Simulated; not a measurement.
**Geometry relaxation of CH₇FSi₂ (charge +1)**

CH₇FSi₂, charge +1, multiplicity 2, computed with HF/3-21G, UHF.

The geometry was optimised with HF/3-21G. Figures and captions count atoms from 1; the log counts them from 0 in places.

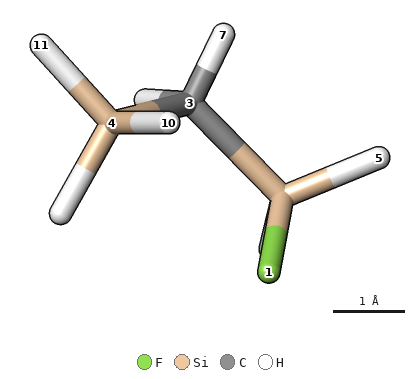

The structure as given in the input (stick view, seen at a tilt; atoms are numbered from 1 in the order of the input).

**Input**
```yaml
crystal:
  periodic: [false, false, false]
  atoms:
    - symbol: F
      position_ang: [-1.184395, 1.667140, -0.617763]
    - symbol: Si
      position_ang: [-0.034506, 1.527963, 0.549369]
    - symbol: C
      position_ang: [0.563523, -0.265570, 0.517476]
    - symbol: Si
      position_ang: [-0.317957, -1.332491, -0.818350]
    - symbol: H
      position_ang: [1.058358, 2.470142, 0.226386]
    - symbol: H
      position_ang: [-0.658324, 1.868798, 1.845898]
    - symbol: H
      position_ang: [1.633088, -0.297723, 0.326875]
    - symbol: H
      position_ang: [0.398813, -0.729957, 1.486280]
    - symbol: H
      position_ang: [-1.780389, -1.380129, -0.566249]
    - symbol: H
      position_ang: [-0.071043, -0.779132, -2.173870]
    - symbol: H
      position_ang: [0.218133, -2.722040, -0.767953]
basis:
  gaussian: {orbitals: 3-21G.json}
total_charge: 1
magnetization: {spin_polarized: true, initial_magnetization: 1}
hamiltonian: {xc: hf}
relax: {}
```

Run on 1 thread of Arm Neoverse V2, 24 GiB of memory available, shared host.

Launched with:
```bash
dft run run.yaml --threads 1 --pin off --max-ram 3480MiB --events-out events.jsonl --progress --plain --runs-dir runs
```

**Output**
```
The last accepted step is kept in runs//last_step.txt (removed where the run ends without a failure and the disk answers)
Functional definition: HF
  name "HF"
  exchange = exact_x
  correlation = 0
691 factors; integrals over basis functions are off by at most 5.0e-4 eV
mean field evaluation 1: about -19453.6511 eV, gradient 3.2e1 eV
mean field evaluation 2: about -19453.6551 eV, gradient 3.2e1 eV
mean field evaluation 4: about -19458.0250 eV, gradient 2.5e0 eV
mean field evaluation 8: about -19458.5122 eV, gradient 8.8e-1 eV
mean field evaluation 16: about -19458.6240 eV, gradient 2.6e-5 eV
mean field evaluation 32: about -19457.4757 eV, gradient 8.7e-1 eV
mean field evaluation 64: about -19458.0981 eV, gradient 2.7e0 eV
mean field evaluation 96: about -19453.6495 eV, gradient 3.2e1 eV
mean field -19458.62401229 eV, -715.0912429226 hartree, gradient 2.8e-5 eV, S^2 0.763316; 0 other end points of the search recorded, 0 dependent functions left out
the calculation of the forces begins
reference -19458.62401229 eV, -715.0912429226 hartree; 25, 24 occupied and 33, 34 virtual orbitals, 691 factors
relax step   1: F+E_penalty+E_count = -19458.62401229 eV  Δ(F+E_penalty+E_count) = +0.000e0 eV  max|allowed force component| = 3.810e0 eV/Å  Δτ_max = 0.0000 Å  (141 SCF iters, accepted)
these checks for a lower state are left out or cut short: starts, cluster_reference, orbital_swaps, neighbouring_geometries, increment
691 factors; integrals over basis functions are off by at most 5.2e-4 eV
mean field -19459.56333423 eV, -715.1257623672 hartree, gradient 2.2e-5 eV, S^2 0.760617; 0 other end points of the search recorded, 0 dependent functions left out
[... from here on the field's lines of each further geometry are left out, up to the last ...]
relax step   2: F+E_penalty+E_count = -19459.56333423 eV  Δ(F+E_penalty+E_count) = -9.393e-1 eV  max|allowed force component| = 1.300e0 eV/Å  Δτ_max = 0.1975 Å  (37 SCF iters, accepted)
relax step   3: F+E_penalty+E_count = -19459.70980152 eV  Δ(F+E_penalty+E_count) = -1.465e-1 eV  max|allowed force component| = 5.462e-1 eV/Å  Δτ_max = 0.1209 Å  (37 SCF iters, accepted)
relax step   4: F+E_penalty+E_count = -19459.73795558 eV  Δ(F+E_penalty+E_count) = -2.815e-2 eV  max|allowed force component| = 4.196e-1 eV/Å  Δτ_max = 0.0398 Å  (37 SCF iters, accepted)
relax step   5: F+E_penalty+E_count = -19459.75908949 eV  Δ(F+E_penalty+E_count) = -2.113e-2 eV  max|allowed force component| = 4.720e-1 eV/Å  Δτ_max = 0.1148 Å  (32 SCF iters, accepted)
relax step   6: F+E_penalty+E_count = -19459.77773897 eV  Δ(F+E_penalty+E_count) = -1.865e-2 eV  max|allowed force component| = 2.646e-1 eV/Å  Δτ_max = 0.0535 Å  (37 SCF iters, accepted)
relax step   7: F+E_penalty+E_count = -19459.78392563 eV  Δ(F+E_penalty+E_count) = -6.187e-3 eV  max|allowed force component| = 2.849e-1 eV/Å  Δτ_max = 0.0391 Å  (35 SCF iters, accepted)
relax step   8: F+E_penalty+E_count = -19459.79685197 eV  Δ(F+E_penalty+E_count) = -1.293e-2 eV  max|allowed force component| = 2.881e-1 eV/Å  Δτ_max = 0.0624 Å  (34 SCF iters, accepted)
relax step   9: F+E_penalty+E_count = -19459.79597008 eV  Δ(F+E_penalty+E_count) = +8.819e-4 eV  max|allowed force component| = 3.245e-1 eV/Å  Δτ_max = 0.0239 Å  (29 SCF iters, rejected (line search))
relax step  10: F+E_penalty+E_count = -19459.80169318 eV  Δ(F+E_penalty+E_count) = -4.841e-3 eV  max|allowed force component| = 1.023e-1 eV/Å  Δτ_max = 0.0117 Å  (29 SCF iters, accepted)
relax step  11: F+E_penalty+E_count = -19459.80286766 eV  Δ(F+E_penalty+E_count) = -1.174e-3 eV  max|allowed force component| = 2.275e-2 eV/Å  Δτ_max = 0.0261 Å  (28 SCF iters, accepted)
relax step  12: F+E_penalty+E_count = -19459.80323698 eV  Δ(F+E_penalty+E_count) = -3.693e-4 eV  max|allowed force component| = 1.153e-2 eV/Å  Δτ_max = 0.0124 Å  (28 SCF iters, accepted)
relax step  13: F+E_penalty+E_count = -19459.80322580 eV  Δ(F+E_penalty+E_count) = +1.118e-5 eV  max|allowed force component| = 1.801e-2 eV/Å  Δτ_max = 0.0027 Å  (30 SCF iters, rejected (line search))
the calculation of the forces begins
reference -19459.80325575 eV, -715.1345793203 hartree; 25, 24 occupied and 33, 34 virtual orbitals, 691 factors
relax step  14: F+E_penalty+E_count = -19459.80325575 eV  Δ(F+E_penalty+E_count) = -1.877e-5 eV  max|allowed force component| = 1.349e-3 eV/Å  Δτ_max = 0.0013 Å  (30 SCF iters, accepted)
691 factors; integrals over basis functions are off by at most 5.6e-4 eV
mean field evaluation 192: about -19459.8033 eV, gradient 2.5e-5 eV
```

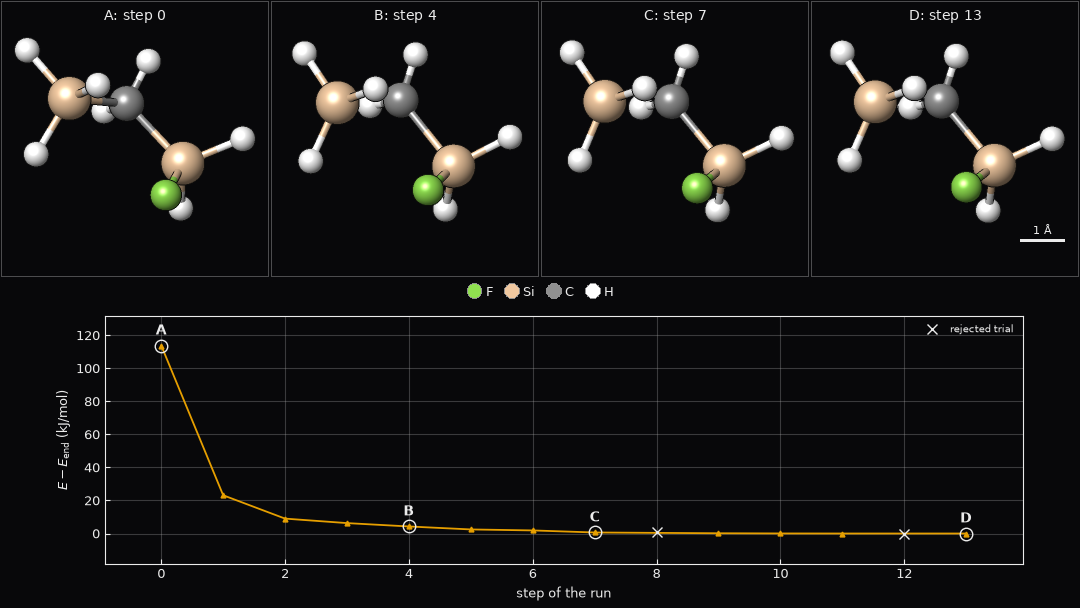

Frames of the relaxation (ball-and-stick view, seen at a tilt) above the curves, on which the letters mark them (the first geometry is step 0 here and step 1 in the log).

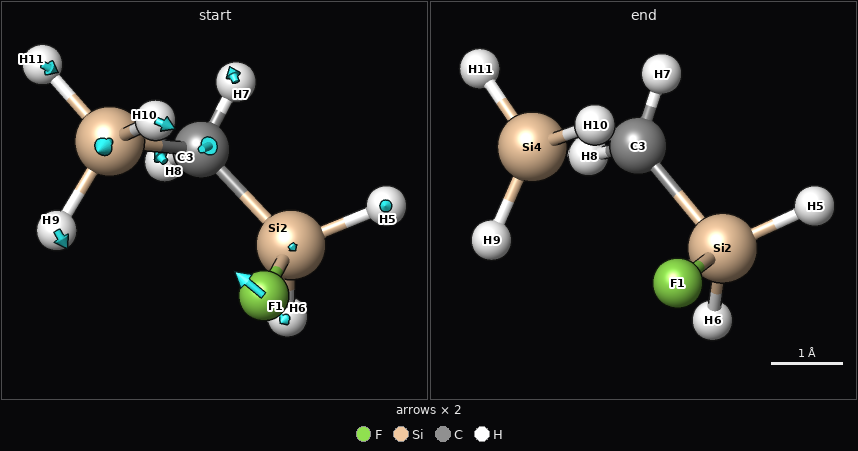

Before (left) and after (right) the relaxation, at one scale (ball-and-stick view, seen at a tilt). The teal arrows give the displacements, magnified 2 times. F1 moves most after the best rigid fit: 0.28 Å. Largest moves by element: F 0.28 Å, Si 0.24 Å, C 0.24 Å, H 0.16 Å. Among the contacts that change: C3–Si4 1.923 → 2.369 Å, Si2–C3 1.891 → 1.962 Å, Si4–H11 1.490 → 1.468 Å, Si2–H5 1.479 → 1.461 Å. Among the angles that change: H9–Si4–H10 109.3° → 120.5°, Si2–C3–H7 110.0° → 120.1°, H9–Si4–H11 108.6° → 117.0°. Over 13 geometry steps the energy falls by 113.8 kJ/mol. The largest force component goes from 3.8 to 0.0013 eV/Å. The line search rejected the trial steps at points 8, 12 (counted from 0) and went back. (Atoms are counted from 1 in the order of the input.)

```
mean field -19459.80325575 eV, -715.1345793203 hartree, gradient 2.9e-5 eV, S^2 0.757116; 1 other end points of the search recorded, 0 dependent functions left out
the calculation of the forces begins
reference -19459.80325575 eV, -715.1345793203 hartree; 25, 24 occupied and 33, 34 virtual orbitals, 691 factors
Total energy: -19459.80325575 eV, -715.1345793203 hartree
Atom 0 at    -1.142757     1.396183    -0.675777 Å, force     0.000508     0.000248     0.000454 eV/Å
Atom 1 at    -0.060173     1.584052     0.542930 Å, force    -0.000404    -0.000659    -0.000168 eV/Å
Atom 2 at     0.713841    -0.211806     0.697000 Å, force     0.001349     0.000564     0.001224 eV/Å
Atom 3 at    -0.481031    -1.354416    -0.999707 Å, force     0.000027    -0.001244    -0.000551 eV/Å
Atom 4 at     1.031170     2.468298     0.139800 Å, force     0.000074     0.000603    -0.000021 eV/Å
Atom 5 at    -0.740312     1.847746     1.809162 Å, force    -0.000175     0.000482     0.000170 eV/Å
Atom 6 at     1.720987    -0.400889     0.347278 Å, force    -0.000692     0.000172     0.000067 eV/Å
Atom 7 at     0.455083    -0.844616     1.536641 Å, force    -0.000018     0.000478    -0.000189 eV/Å
Atom 8 at    -1.850556    -1.244751    -0.504819 Å, force    -0.000007    -0.000350     0.000264 eV/Å
Atom 9 at    -0.061488    -0.616187    -2.187796 Å, force     0.000300    -0.000322    -0.000219 eV/Å
Atom 10 at     0.240538    -2.596613    -0.696614 Å, force    -0.000963     0.000027    -0.001033 eV/Å
Dipole moment:     0.386951    -0.739843     0.134837 e Å
```

**Trajectory as extended XYZ (Å, eV, eV/Å), 10 of the 14 frames kept, from step=1 to step=14**
```
11
Properties=species:S:1:pos:R:3:forces:R:3 step=1 energy=-19458.62401
F    -1.1844    1.6671   -0.6178    0.5274  -0.4271   0.4003
Si   -0.0345    1.5280    0.5494   -2.4057   3.8104  -1.1427
C     0.5635   -0.2656    0.5175    2.8821  -1.3514   2.5659
Si   -0.3180   -1.3325   -0.8184   -2.8513  -1.1478  -3.4624
H     1.0584    2.4701    0.2264    0.3346  -0.7732  -0.0663
H    -0.6583    1.8688    1.8459    0.2089  -0.8184   0.0539
H     1.6331   -0.2977    0.3269    0.0823  -0.0832   0.0445
H     0.3988   -0.7300    1.4863    0.0711  -0.0882   0.0541
H    -1.7804   -1.3801   -0.5662    0.3322   0.2945   0.3117
H    -0.0710   -0.7791   -2.1739    0.1897   0.2441   0.4452
H     0.2181   -2.7220   -0.7680    0.6288   0.3404   0.7960
11
Properties=species:S:1:pos:R:3:forces:R:3 step=2 energy=-19459.56333
F    -1.2237    1.5976   -0.6854    0.3520  -0.1594   0.3126
Si   -0.0940    1.5589    0.4974   -0.5692   1.3003  -0.1184
C     0.6113   -0.2904    0.5591    1.1315  -0.4619   1.0326
Si   -0.4092   -1.2777   -0.8950   -0.5443  -0.9743  -0.9418
H     1.1056    2.3602    0.1584   -0.3005  -0.3423  -0.0203
H    -0.6832    1.7332    1.8460    0.0997  -0.2028  -0.3975
H     1.6773   -0.3275    0.3530   -0.0756  -0.0379  -0.0383
H     0.4337   -0.7631    1.5210   -0.0230  -0.0202  -0.0888
H    -1.8341   -1.2951   -0.5193    0.1801   0.1406  -0.0256
H    -0.0570   -0.6703   -2.1907   -0.0723   0.0520   0.2116
H     0.2986   -2.5988   -0.6363   -0.1785   0.7059   0.0739
11
Properties=species:S:1:pos:R:3:forces:R:3 step=4 energy=-19459.73796
F    -1.2023    1.4885   -0.7038    0.0725   0.0058   0.0792
Si   -0.1014    1.5802    0.4975    0.0374  -0.3444  -0.0880
C     0.6824   -0.3065    0.6287    0.0515   0.4196   0.2113
Si   -0.4478   -1.2706   -0.9334   -0.0438  -0.2055  -0.1235
H     1.0652    2.3663    0.1115   -0.0155   0.0366  -0.0018
H    -0.7295    1.7375    1.8047   -0.0148   0.0372  -0.0030
H     1.7350   -0.3816    0.3830   -0.0438  -0.0372  -0.0461
H     0.4808   -0.8214    1.5606   -0.0303  -0.0323  -0.0589
H    -1.8517   -1.2322   -0.5249    0.0108   0.0362   0.0393
H    -0.0845   -0.6108   -2.1872    0.0241   0.0409   0.0267
H     0.2791   -2.5224   -0.6286   -0.0481   0.0431  -0.0351
11
Properties=species:S:1:pos:R:3:forces:R:3 step=5 energy=-19459.75909
F    -1.1893    1.4637   -0.6993   -0.0668  -0.2096  -0.1488
Si   -0.0955    1.5791    0.5034    0.4720  -0.2540   0.4074
C     0.7297   -0.2355    0.7055   -0.2014  -0.2180  -0.2976
Si   -0.4687   -1.3078   -0.9695    0.0344  -0.1574  -0.0222
H     1.0318    2.4085    0.1028    0.0291   0.1349  -0.0087
H    -0.7529    1.7837    1.7861   -0.0552   0.1058   0.0704
H     1.7470   -0.4333    0.3666   -0.2301   0.2314   0.0934
H     0.4836   -0.8760    1.5528    0.0058   0.3136  -0.1272
H    -1.8545   -1.2167   -0.4998    0.1066   0.0142  -0.0117
H    -0.0665   -0.5880   -2.1818   -0.0155  -0.0287   0.1034
H     0.2607   -2.5508   -0.6588   -0.0788   0.0678  -0.0585
11
Properties=species:S:1:pos:R:3:forces:R:3 step=7 energy=-19459.78393
F    -1.1816    1.4792   -0.6854   -0.0633  -0.0676  -0.0923
Si   -0.0852    1.5881    0.5177    0.1736  -0.2849   0.0780
C     0.6908   -0.2399    0.6624    0.0686   0.1846   0.1458
Si   -0.4652   -1.3448   -0.9795   -0.0462   0.1088  -0.0089
H     1.0538    2.4135    0.1310   -0.0094   0.0852  -0.0083
H    -0.7282    1.7895    1.8116   -0.0376   0.0753   0.0182
H     1.7219   -0.3883    0.3680   -0.0039  -0.0043  -0.1099
H     0.4692   -0.8273    1.5444   -0.1009  -0.0368  -0.0207
H    -1.8469   -1.2433   -0.5079    0.0390  -0.0115  -0.0134
H    -0.0648   -0.6166   -2.1843   -0.0085  -0.0283   0.0313
H     0.2616   -2.5831   -0.6699   -0.0115  -0.0206  -0.0199
11
Properties=species:S:1:pos:R:3:forces:R:3 step=8 energy=-19459.79685
F    -1.1531    1.4245   -0.6757   -0.1484  -0.0626  -0.1806
Si   -0.0684    1.5842    0.5342    0.1633   0.0455   0.1899
C     0.7081   -0.2037    0.6942    0.1594  -0.2881   0.0645
Si   -0.4786   -1.3695   -1.0030   -0.0811   0.2584   0.0102
H     1.0372    2.4505    0.1363   -0.0012   0.0614  -0.0057
H    -0.7365    1.8296    1.8088   -0.0269   0.0523   0.0182
H     1.7231   -0.3944    0.3600   -0.0914   0.0704  -0.0504
H     0.4639   -0.8356    1.5425   -0.0717   0.0782  -0.0697
H    -1.8481   -1.2409   -0.5047    0.0427  -0.0396  -0.0155
H    -0.0628   -0.6131   -2.1842   -0.0005  -0.0549   0.0251
H     0.2406   -2.6047   -0.7003    0.0558  -0.1210   0.0141
11
Properties=species:S:1:pos:R:3:forces:R:3 step=10 energy=-19459.80169
F    -1.1527    1.4187   -0.6774   -0.0249  -0.0370  -0.0403
Si   -0.0665    1.5868    0.5370    0.0603  -0.0625   0.0414
C     0.7111   -0.2130    0.6937    0.0323  -0.0235   0.0243
Si   -0.4756   -1.3604   -0.9963   -0.0598   0.1023  -0.0259
H     1.0345    2.4588    0.1368    0.0034   0.0270   0.0003
H    -0.7390    1.8376    1.8090   -0.0090   0.0226   0.0118
H     1.7242   -0.3969    0.3556   -0.0374   0.0188  -0.0234
H     0.4605   -0.8400    1.5415   -0.0285   0.0215  -0.0299
H    -1.8469   -1.2429   -0.5045    0.0206  -0.0111   0.0058
H    -0.0619   -0.6154   -2.1837    0.0093  -0.0150   0.0161
H     0.2377   -2.6063   -0.7036    0.0337  -0.0432   0.0198
11
Properties=species:S:1:pos:R:3:forces:R:3 step=11 energy=-19459.80287
F    -1.1451    1.3938   -0.6785   -0.0044   0.0123  -0.0008
Si   -0.0624    1.5816    0.5396    0.0091   0.0197   0.0190
C     0.7119   -0.2143    0.6944    0.0024   0.0071   0.0038
Si   -0.4772   -1.3522   -0.9952   -0.0227   0.0166  -0.0166
H     1.0299    2.4656    0.1371   -0.0073  -0.0062  -0.0014
H    -0.7412    1.8455    1.8071    0.0009  -0.0032  -0.0094
H     1.7183   -0.4038    0.3441    0.0190   0.0017   0.0040
H     0.4527   -0.8473    1.5333    0.0027  -0.0030   0.0180
H    -1.8452   -1.2366   -0.4973   -0.0027  -0.0174  -0.0057
H    -0.0572   -0.6083   -2.1795    0.0010  -0.0159  -0.0086
H     0.2407   -2.5970   -0.6970    0.0021  -0.0115  -0.0023
11
Properties=species:S:1:pos:R:3:forces:R:3 step=13 energy=-19459.80323 accepted=F
F    -1.1433    1.3968   -0.6757    0.0020  -0.0015  -0.0010
Si   -0.0603    1.5847    0.5426    0.0089  -0.0095   0.0153
C     0.7140   -0.2112    0.6981   -0.0092   0.0000  -0.0180
Si   -0.4813   -1.3554   -1.0007    0.0044   0.0054   0.0096
H     1.0314    2.4688    0.1400   -0.0025   0.0014  -0.0035
H    -0.7396    1.8479    1.8094   -0.0031   0.0036  -0.0022
H     1.7204   -0.4014    0.3469    0.0033   0.0025   0.0031
H     0.4545   -0.8451    1.5365   -0.0002   0.0037   0.0041
H    -1.8503   -1.2450   -0.5044   -0.0004  -0.0017  -0.0026
H    -0.0613   -0.6163   -2.1880   -0.0012  -0.0017  -0.0011
H     0.2412   -2.5967   -0.6965   -0.0023  -0.0022  -0.0037
11
Properties=species:S:1:pos:R:3:forces:R:3 step=14 energy=-19459.80326
F    -1.1428    1.3962   -0.6758    0.0005   0.0002   0.0005
Si   -0.0602    1.5841    0.5429   -0.0004  -0.0007  -0.0002
C     0.7138   -0.2118    0.6970    0.0013   0.0006   0.0012
Si   -0.4810   -1.3544   -0.9997    0.0000  -0.0012  -0.0006
H     1.0312    2.4683    0.1398    0.0001   0.0006   0.0000
H    -0.7403    1.8477    1.8092   -0.0002   0.0005   0.0002
H     1.7210   -0.4009    0.3473   -0.0007   0.0002   0.0001
H     0.4551   -0.8446    1.5366    0.0000   0.0005  -0.0002
H    -1.8506   -1.2448   -0.5048    0.0000  -0.0003   0.0003
H    -0.0615   -0.6162   -2.1878    0.0003  -0.0003  -0.0002
H     0.2405   -2.5966   -0.6966   -0.0010   0.0000  -0.0010
```

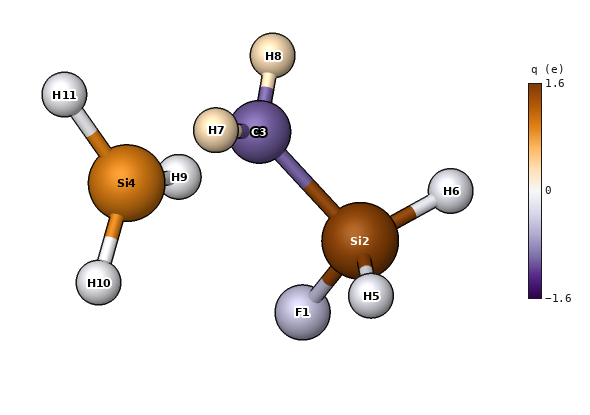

Mulliken charges, as the colour of each atom (ball-and-stick view, seen at a tilt; atoms are numbered from 1 in the order of the input; Mulliken charges depend strongly on the basis). By element: F −0.49, Si +1.01 to +1.48, C −1.05 and H −0.16 to +0.32 e.

**Key numbers**

```tsv
quantity	value
outcome	converged
total energy	−715.134579 hartree
basis functions	58
largest force	0.002 eV/Å
⟨S²⟩	0.757
SCF solution under orbital rotations	stable
wall time	17 s
peak memory	0.13 GiB
```
